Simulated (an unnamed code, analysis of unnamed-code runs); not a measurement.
## MgH2 (P4_2/mnm), V_H hop (2.5 Å): attempt frequency at charge +1

Aim: the prefactor of a hop in MgH2 (P4_2/mnm) (V_H hop (2.5 Å), charge +1) from the modes of the moving atom at the start and at the top of a path found beforehand. Model: a cell of 72 host atoms with 1 H taken out.

Method: plane-wave PAW DFT, r2SCAN; finite-difference force constants of the moving atom alone, in the unnamed code.

## 1. Set-up

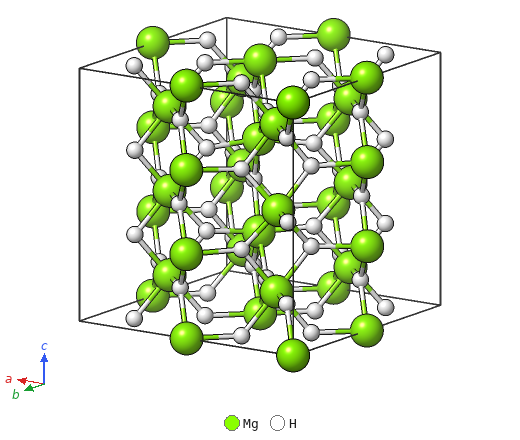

The cell as given, from a free direction (magnesium green, hydrogen white). Some periodic images of atoms are drawn too.

The cell holds 71 atoms: 24 Mg and 47 H. Its edges and angles: a = 8.970 Å, b = 8.970 Å, c = 8.990 Å, α = 90.0°, β = 90.0°, γ = 90.0°. It derives from MgH2 (space group P4_2/mnm). Nearest the centre at fractional (0.500, 0.500, 0.500): H47 at 1.13 Å, Mg61 at 1.66 Å, Mg67 at 1.66 Å, H64 at 2.39 Å, H9 at 2.39 Å, H70 at 2.39 Å, H15 at 2.39 Å, Mg42 at 3.17 Å. The cell carries charge +1.

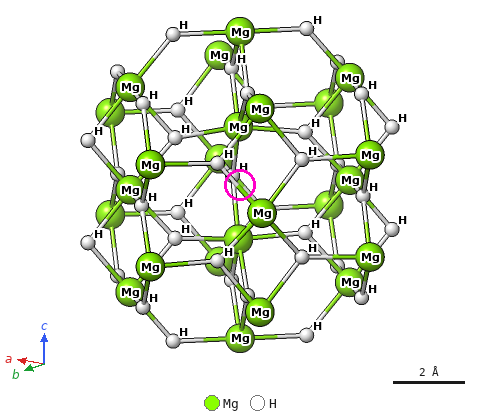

The atoms within 5 Å of the centre. A ring marks the middle of the ideal hop wherever no atom is near it.

The cell's shortest repeat is 9.0 Å.

## 2. Vibrations of the moving atom at the start point

Harmonic transition-state theory takes the prefactor from the modes at the minimum and at the top. Only the moving atom is displaced, by 0.02 Å, which takes six displaced runs and a reference; the host's atoms are held.

File qp1.start.modes/input.yaml:

```yaml
crystal:
  lattice:
    - [8.97000988, 0.0, 0.0]
    - [0.0, 8.97000988, 0.0]
    - [0.0, 0.0, 8.98962369]
  atoms:
    - { symbol: Mg, position: [0.24856859, 0.25015176, 0.16635515] }
    - { symbol: Mg, position: [0.00504199, -0.00510169, 0.00018357] }
    - { symbol: H, position: [0.34673291, 0.34851442, 0.00019568] }
    - { symbol: H, position: [0.40073523, 0.09717352, 0.16782001] }
    - { symbol: H, position: [0.15254678, 0.15107153, 0.00018711] }
    - { symbol: H, position: [0.09759592, 0.40346477, 0.16824171] }
    - { symbol: Mg, position: [0.24736017, 0.25106152, 0.50019702] }
    - { symbol: Mg, position: [-0.00559442, 0.00553182, 0.33118655] }
    - { symbol: H, position: [0.34793104, 0.35501453, 0.33621972] }
    - { symbol: H, position: [0.39957103, 0.09825598, 0.50018354] }
    - { symbol: H, position: [0.15123427, 0.1548723, 0.33348045] }
    - { symbol: H, position: [0.09324727, 0.40110115, 0.50019441] }
    - { symbol: Mg, position: [0.24857147, 0.25015651, 0.83402915] }
    - { symbol: Mg, position: [-0.0056019, 0.00554105, 0.66917819] }
    - { symbol: H, position: [0.3479489, 0.35499361, 0.66417031] }
    - { symbol: H, position: [0.40072467, 0.09716126, 0.83254513] }
    - { symbol: H, position: [0.15122696, 0.15487155, 0.66690488] }
    - { symbol: H, position: [0.0975934, 0.40346603, 0.83213722] }
    - { symbol: Mg, position: [0.2533855, 0.74656104, 0.16837294] }
    - { symbol: Mg, position: [0.0003187, 0.50054724, 0.00019128] }
    - { symbol: H, position: [0.35010603, 0.84327471, 0.00016954] }
    - { symbol: H, position: [0.40627742, 0.5936455, 0.17057492] }
    - { symbol: H, position: [0.15664782, 0.6498505, 0.00017631] }
    - { symbol: H, position: [0.09989175, 0.90008782, 0.17160578] }
    - { symbol: Mg, position: [0.2266716, 0.77326071, 0.50017021] }
    - { symbol: Mg, position: [-0.00120128, 0.50002097, 0.33378031] }
    - { symbol: H, position: [0.35140227, 0.84109942, 0.34115311] }
    - { symbol: H, position: [0.15881868, 0.64854829, 0.34115658] }
    - { symbol: H, position: [0.08538841, 0.91460323, 0.50018067] }
    - { symbol: Mg, position: [0.25338192, 0.74655409, 0.83196989] }
    - { symbol: Mg, position: [-0.00120319, 0.50002967, 0.66659962] }
    - { symbol: H, position: [0.3514119, 0.84108349, 0.65918761] }
    - { symbol: H, position: [0.40628058, 0.59363789, 0.82979737] }
    - { symbol: H, position: [0.15881921, 0.64854389, 0.65919327] }
    - { symbol: H, position: [0.09988415, 0.90008113, 0.82874729] }
    - { symbol: Mg, position: [0.75381136, 0.24612132, 0.16415609] }
    - { symbol: Mg, position: [0.49938539, -0.00037719, 0.00017909] }
    - { symbol: H, position: [0.85101654, 0.34582068, 0.00019206] }
    - { symbol: H, position: [0.90359819, 0.09627462, 0.16450235] }
    - { symbol: H, position: [0.65404045, 0.14899704, 0.00019134] }
    - { symbol: H, position: [0.60325865, 0.39674394, 0.1543144] }
    - { symbol: Mg, position: [0.7500943, 0.24984882, 0.50019059] }
    - { symbol: Mg, position: [0.49990305, 0.00114795, 0.33376887] }
    - { symbol: H, position: [0.84079107, 0.35181568, 0.33354735] }
    - { symbol: H, position: [0.89937387, 0.10052239, 0.50017904] }
    - { symbol: H, position: [0.64805999, 0.15920721, 0.33354599] }
    - { symbol: H, position: [0.5890269, 0.41097457, 0.50018714] }
    - { symbol: Mg, position: [0.75380671, 0.2461237, 0.83622629] }
    - { symbol: Mg, position: [0.49990046, 0.00114153, 0.66659035] }
    - { symbol: H, position: [0.84077974, 0.35182856, 0.66683237] }
    - { symbol: H, position: [0.90359415, 0.09627594, 0.83586798] }
    - { symbol: H, position: [0.64805419, 0.15920655, 0.66683132] }
    - { symbol: H, position: [0.60325429, 0.39673678, 0.84607421] }
    - { symbol: Mg, position: [0.74979191, 0.75136856, 0.16635847] }
    - { symbol: Mg, position: [0.49760498, 0.50234318, 0.00019464] }
    - { symbol: H, position: [0.84891785, 0.84734795, 0.0001919] }
    - { symbol: H, position: [0.90274007, 0.59916263, 0.16783392] }
    - { symbol: H, position: [0.65140576, 0.65324601, 0.0001909] }
    - { symbol: H, position: [0.59651416, 0.90239115, 0.16823849] }
    - { symbol: Mg, position: [0.74886484, 0.75257545, 0.50019198] }
    - { symbol: Mg, position: [0.517561, 0.4823725, 0.31693955] }
    - { symbol: H, position: [0.84509897, 0.84867115, 0.33348544] }
    - { symbol: H, position: [0.9016453, 0.60032829, 0.5001872] }
    - { symbol: H, position: [0.64489678, 0.6520372, 0.33621192] }
    - { symbol: H, position: [0.59886175, 0.90672735, 0.50018224] }
    - { symbol: Mg, position: [0.74979841, 0.75137049, 0.83402494] }
    - { symbol: Mg, position: [0.51758351, 0.48236815, 0.68344503] }
    - { symbol: H, position: [0.84510171, 0.84868006, 0.66689072] }
    - { symbol: H, position: [0.90274551, 0.59916765, 0.83255026] }
    - { symbol: H, position: [0.64492436, 0.65202651, 0.66417522] }
    - { symbol: H, position: [0.59651253, 0.90238591, 0.83212779] }
  symmetry: { detect: false }
total_charge: 1
basis:
  ecutwfc: 500
  xc_grid: 2
hamiltonian:
  xc: r2scan
kpoints:
  mp_grid: { grid: [1, 1, 1] }
scf:
  occupations: { method: fixed }
  max_iter: 100
phonons:
  supercell: [1, 1, 1]
  displaced_sites: [46]
  amplitude: 0.02
```

The run is started by

```sh
$ dft run input.yaml --threads 4 --pin off --max-ram 7536MiB --backend cpu --events-out ev --progress --plain --runs-dir out
```

Numbers of over 12 decimals in the logs are rounded to 6 here.

What it wrote:

```text
[... repeated set-up lines and file paths are left out, and long positions are rounded to six places ...]
Warning: basis.xc_grid 2: finite-displacement phonons take 5 at the least, and a number is run as typed, so the frequencies can be off [figures from the program's tests cut]
Engine: dft, aarch64-unknown-linux-gnu
Pseudopotentials: kind: paw
Pseudopotential: Mg, paw, valence charge 10, recommended cutoff 500 eV (meta_gga), Mg.paw
Pseudopotential: H, paw, valence charge 1, recommended cutoff 500 eV (meta_gga), H.paw
Functional definition: r2SCAN
  parameter k0 = 0.174
  parameter k1 = 0.065
  parameter a1 = 4.9479
  exchange = r2scan_x(k0 = k0, k1 = k1, a1 = a1)
  correlation = r2scan_c
Crystal: 71 atoms, lattice volume = 723.315 Å³
Basis set: ecut = 500 eV, 18333 PW (Γ), exchange–correlation on 144×144×144 points (8 copies of the dense FFT grid, shifted against one another)
Bands: 214, of which v1, the nominal top of the filled ones, is band 143 counted from 1 (142 counted from 0)
Symmetry: 1 space group operations
k-points: 1
Non-local potential: Mg, projectors of the file, l = 0: 3, l = 1: 2, l = 2: 1
Non-local potential: H, projectors of the file, l = 0: 2, l = 1: 1
PAW form: soft (Blöchl's): semilocal exchange-correlation on the pseudo side does not see the compensation charge
PAW frozen core: Mg, regenerated for the run's functional (the file was generated under x = pbe(κ = 0.804, μ = 0.219515), c = pbe(β = 0.066725))
PAW one-centre angular grid: Mg, 302 points (default); XC on 224 Gauss nodes
PAW one-centre angular grid: H, 302 points (default); XC on 160 Gauss nodes
Initial density: superposition of atomic densities (neutral atoms scaled as one to the charged cell's electrons: chi_scale 0, normalization atom), corrected by the library's trained network
Initial wavefunctions: pseudopotential atomic-orbital guess
Functional: x = r2scan, c = r2scan; τ floored in thin density (d = 2e-4 eV/Å³)
SCF iter   1: F=—  HF=-47004.392645 eV  |F-HF|=—  |Δ(HF+E_count)|=         —  Δρ=1.40e-2  dr2=7.05e-1  dr2_τ=1.04e-1  ethr=1.77e-3  ⟨swp⟩=5.0  Hψ=682  notcnv=0  defer=68
preconditioner: auto → Resta (q_TF=auto, 2.337 Å⁻¹)  ε∞=2.5  [insulator: Δε(μ)=4.427 eV  Ē_g=10.754 eV  n_scr=170 (ndim 8)  ℏωp=13.4 eV  f_vac=0.002  ε∞_Penn≈2.5]
SCF iter   2: F=—  HF=-47004.551515 eV  |F-HF|=—  |Δ(HF+E_count)|=   1.59e-1  Δρ=6.22e-3  dr2=1.81e-1  dr2_τ=3.73e-3  ethr=2.46e-4  ⟨swp⟩=2.0  Hψ=371  notcnv=0  defer=66
SCF iter   3: F=—  HF=-47004.548423 eV  |F-HF|=—  |Δ(HF+E_count)|=   3.09e-3  Δρ=1.07e-3  dr2=9.02e-3  dr2_τ=2.57e-4  ethr=6.33e-5  ⟨swp⟩=3.0  Hψ=270  notcnv=0  defer=69
SCF iter   4: F=—  HF=-47004.551731 eV  |F-HF|=—  |Δ(HF+E_count)|=   3.31e-3  Δρ=2.03e-4  dr2=3.71e-4  dr2_τ=8.88e-6  ethr=3.15e-6  ⟨swp⟩=2.0  Hψ=197  notcnv=0  defer=69
SCF iter   5: F=—  HF=-47004.552024 eV  |F-HF|=—  |Δ(HF+E_count)|=   2.93e-4  Δρ=3.18e-5  dr2=7.90e-6  dr2_τ=1.19e-7  ethr=1.30e-7  ⟨swp⟩=2.0  Hψ=196  notcnv=0  defer=69
SCF iter   6: F=—  HF=-47004.552373 eV  |F-HF|=—  |Δ(HF+E_count)|=   3.49e-4  Δρ=6.05e-6  dr2=2.56e-7  dr2_τ=4.50e-9  ethr=2.76e-9  ⟨swp⟩=2.0  Hψ=333  notcnv=0  defer=69
SCF iter   7: F=—  HF=-47004.552373 eV  |F-HF|=—  |Δ(HF+E_count)|=   1.26e-7  Δρ=1.78e-6  dr2=1.93e-8  dr2_τ=4.04e-10  ethr=8.95e-11  ⟨swp⟩=2.0  Hψ=291  notcnv=0  defer=69
SCF iter   8: F=-47004.552373 eV  HF=-47004.552373 eV  |F-HF|=9.68e-10  |Δ(HF+E_count)|=   1.08e-8  Δρ=3.86e-7  dr2=9.78e-10  dr2_τ=4.93e-11  ethr=1.00e-12  ⟨swp⟩=21.0  Hψ=1716  notcnv=0
SCF 1 converged in 8 iterations: F = -47004.552373 eV  dr2 = 9.78e-10
  greatest PAW one-centre occupation: 1.000 electrons in one spin orbital (limit 2), on the Mg atom at site 24 (counted from 0), in its partial waves of l = 0
Initial density: handed on by an earlier stage of this run
Initial wavefunctions: those handed on with the density
iter 1 solved again at ethr=1.00e-12 eV; its pass at ethr=3.10e-3 eV (dr2=1.05e-9 eV) is discarded
SCF iter   1: F=—  HF=-47004.552373 eV  |F-HF|=—  |Δ(HF+E_count)|=         —  Δρ=3.86e-7  dr2=9.77e-10  dr2_τ=4.94e-11  ethr=1.00e-12  ⟨swp⟩=2.0  Hψ=700  notcnv=0
[...]
SCF 2 converged in 2 iterations: F = -47004.552373 eV  dr2 = 3.83e-10
[...]
SCF 3 converged in 6 iterations: F = -47004.551783 eV  dr2 = 4.12e-11
[...]
SCF 4 converged in 5 iterations: F = -47004.551787 eV  dr2 = 4.25e-12
[...]
SCF 5 converged in 6 iterations: F = -47004.551778 eV  dr2 = 4.16e-11
[...]
SCF 6 converged in 5 iterations: F = -47004.551793 eV  dr2 = 4.60e-12
[...]
SCF iter   3: F=—  HF=-47004.550658 eV  |F-HF|=—  |Δ(HF+E_count)|=   2.89e-6  Δρ=1.01e-5  dr2=7.93e-7  dr2_τ=1.28e-8  ethr=1.49e-8  ⟨swp⟩=2.0  Hψ=263  notcnv=0  defer=56
SCF iter   4: F=—  HF=-47004.550998 eV  |F-HF|=—  |Δ(HF+E_count)|=   3.40e-4  Δρ=1.55e-6  dr2=1.19e-8  dr2_τ=4.38e-10  ethr=2.77e-10  ⟨swp⟩=2.0  Hψ=288  notcnv=0  defer=56
SCF iter   5: F=—  HF=-47004.550998 eV  |F-HF|=—  |Δ(HF+E_count)|=   1.48e-8  Δρ=3.85e-7  dr2=1.05e-9  dr2_τ=2.01e-11  ethr=4.15e-12  ⟨swp⟩=2.0  Hψ=291  notcnv=0  defer=56
SCF iter   6: F=-47004.550998 eV  HF=-47004.550998 eV  |F-HF|=1.46e-11  |Δ(HF+E_count)|=  8.73e-10  Δρ=6.69e-8  dr2=3.36e-11  dr2_τ=5.74e-13  ethr=1.00e-12  ⟨swp⟩=4.0  Hψ=647  notcnv=0
SCF 7 converged in 6 iterations: F = -47004.550998 eV  dr2 = 3.36e-11
iter 1 solved again at ethr=6.22e-10 eV; its pass at ethr=3.10e-3 eV (dr2=1.78e-6 eV) is discarded
SCF iter   1: F=—  HF=-47004.550994 eV  |F-HF|=—  |Δ(HF+E_count)|=         —  Δρ=3.08e-5  dr2=1.77e-6  dr2_τ=3.96e-7  ethr=6.22e-10  ⟨swp⟩=2.0  Hψ=537  notcnv=0  defer=56
SCF iter   2: F=—  HF=-47004.550994 eV  |F-HF|=—  |Δ(HF+E_count)|=   6.32e-8  Δρ=1.60e-5  dr2=4.85e-7  dr2_τ=8.64e-8  ethr=6.18e-10  ⟨swp⟩=2.0  Hψ=181  notcnv=0  defer=56
SCF iter   3: F=—  HF=-47004.550994 eV  |F-HF|=—  |Δ(HF+E_count)|=   6.37e-7  Δρ=9.60e-7  dr2=5.48e-9  dr2_τ=1.05e-10  ethr=1.70e-10  ⟨swp⟩=2.0  Hψ=191  notcnv=0  defer=56
SCF iter   4: F=—  HF=-47004.550994 eV  |F-HF|=—  |Δ(HF+E_count)|=   3.45e-9  Δρ=1.63e-7  dr2=1.14e-10  dr2_τ=1.27e-11  ethr=1.92e-12  ⟨swp⟩=2.0  Hψ=287  notcnv=0  defer=56
SCF iter   5: F=-47004.550994 eV  HF=-47004.550994 eV  |F-HF|=0.00e0  |Δ(HF+E_count)|=  1.02e-10  Δρ=2.26e-8  dr2=2.66e-12  dr2_τ=1.26e-13  ethr=1.00e-12  ⟨swp⟩=4.0  Hψ=537  notcnv=0
SCF 8 converged in 5 iterations: F = -47004.550994 eV  dr2 = 2.66e-12
SCF converged after 2 iterations
Free energy (F): -47004.552373 eV
Harris-Foulkes:  -47004.552373 eV  (|F-HF|=3.20e-10)
Internal energy: -47004.552373 eV  (E = F + TS)
E sigma→0 (E₀):  -47004.552373 eV
Fermi energy:    1.315300 eV
--- Per-component energies (eV) ---
  E_band       = -9352.167018
  E_kinetic    = 2482.617630
  E_local      = -41436.811166  (includes V_loc(G=0)·N_el)
  E_nonlocal   = 2359.764252
  E_hartree    = 14889.704220
  E_xc         = -1091.894363
  E_vxc        = -1550.947193  (∫ρ·V_xc dr)
  E_paw        = -7134.222307  (= ΣΔE_a)
  E_vpaw       = -1070.665448  (= ΣTr[D̂ρ^β])
  E_aug_tail   = -0.022228  (compensation charges beyond the density's cutoff)
  E_vtau       = 84.488753  (kinetic-family band-sum trace: ∫τ·v_τ [+ j·A + Jᵃ·Aᵃ] dr)
  E_ewald      = -17073.059416
  E_core_change = -0.628996  (= ΣΔE_core)
  E_smearing   = -0.000000  (= −TS)
  E_closure    = -0.000000  (closes the sum)
  E_deformation_potential = 10.100564  (in the stress; not in F)
  Σ components = -47004.552373   (vs F -47004.552373, Δ=0.00e0)
--- Forces (eV/Å), atoms counted from 1 ---
  atom   1  Mg    -0.00171148    -0.00083295     0.00051783
  atom   2  Mg    -0.00110560     0.00113200    -0.00014868
  [... 4 atoms left out ...]
  atom   7  Mg    -0.00153982    -0.00180816    -0.00019915
  [... 1 atom left out ...]
  atom   9  H      0.00026295    -0.00088851    -0.00095149
  [... 5 atoms left out ...]
  atom  15  H      0.00027434    -0.00058431     0.00087234
  [... 26 atoms left out ...]
  atom  42  Mg     0.00076336    -0.00107461    -0.00013775
  [... 4 atoms left out ...]
  atom  47  H      0.00014889    -0.00062805     0.00008328
  [... 12 atoms left out ...]
  atom  60  Mg     0.00208234     0.00151544    -0.00016240
  atom  61  Mg    -0.00016233     0.00068266     0.00024478
  [... 2 atoms left out ...]
  atom  64  H      0.00085392    -0.00045873    -0.00091363
  [... 2 atoms left out ...]
  atom  67  Mg    -0.00071089     0.00064364    -0.00036627
  [... 2 atoms left out ...]
  atom  70  H      0.00062698    -0.00041650     0.00090050
  [... 1 atom left out ...]
  max |Σ_I F_I| component: 6.35e-3 eV/Å
--- Band table (eV) ---
  k-point 0: bands = ["-74.9357", "-74.9354", "-74.8689", "-74.6767", [... 206 left out ...] "14.4975", "14.5256", "14.5356", "14.5707"]
--- Phonons: 6 displaced members + reference (amplitude 0.02 Å, Σ member SCF iterations 33) ---
  symmetry images taken by strict's conditions (phonons.symmetry_images: auto; settled by no image being taken that strict refuses)
  force constants formed among 1 of 71 sites (H 46); the other 70 at rest. The modes move the named sites alone.
  the frequencies, the zero-point energy and the sums are of the block with the acoustic sum rule laid on its rows. Row sums over every site: 2.3e-2 eV/Å² at the most
  transpose residual: 1.0e-5 eV/Å²
  largest component of a force at the reference: 6.3e-4 eV/Å on a named site, 4.2e-3 eV/Å on a site at rest
  frequencies among the named sites at Γ of the cell (cm⁻¹): 703.02 1038.90 1363.18
  unstable modes among the named sites: 0
  frequencies as built, with no sum rule (cm⁻¹): 703.08 1044.79 1363.10
  zero-point energy: 0.192492 eV/cell   skipped modes (ω ≤ 0): 0
  not written: the harmonic force-constant file, the file of eigenvectors (these modes' are written with the force constants), the density of states and the dispersion, which are of every site
```

Run time: 39 s. Hardware: 4 threads of Arm Neoverse V2, shared host; peak memory 1.1 GiB; 2.5 min of CPU time.

Numbers from this step:

```yaml
free_energy: -47004.5524 eV
frequencies_of_moving_atom: 703.0, 1039, 1363 cm⁻¹ (negative: imaginary)
```

The three modes are 703, 1039 and 1363 cm⁻¹: all real, a minimum for this atom with the others held.

[end of part 1 of 2]

[Logs are printed without paths, hosts, clocks, repeated set-up lines and the standing remarks that a program may print on its own settings, such as how far it seeks lower states.]

[Hosts, paths, dates, database ids (printed as entryN), source tags and the programs' standing remarks are cut or masked in the printed files.]
